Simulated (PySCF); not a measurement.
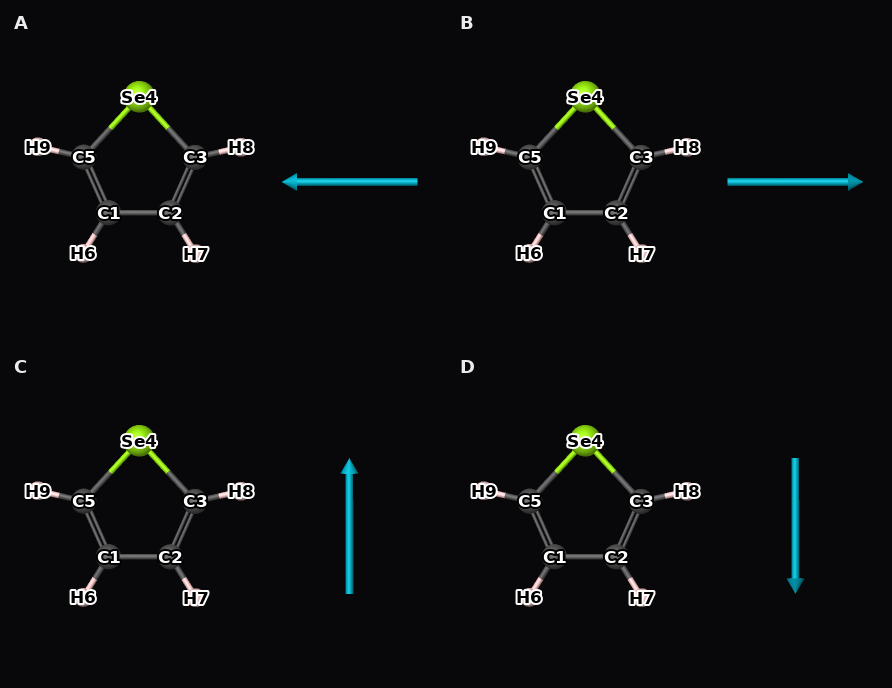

The same molecule four times, each with an arrow. The computed structure is the end point of a GFN2-xTB optimisation. No frequency run is at hand to confirm it as a minimum. Level of theory: B3LYP/pcJ-1 (pcSseg-1 on Se), gas phase (PySCF 2.14.0).

Which arrow points along the dipole moment, from the negative to the positive end?

D. The dipole moment is 0.26 D; it points from the side of Se4 to the side of H6, H7 (the outermost atoms at the two ends).

The geometry is semi-empirical. Around Se such bond lengths and angles can be off by a tenth of an ångström or more and by several degrees, and values that hang on the shape move with them.

Timing: the PySCF run behind this (9 atoms in its input) took 29 s of wall time on one thread (processor not recorded).
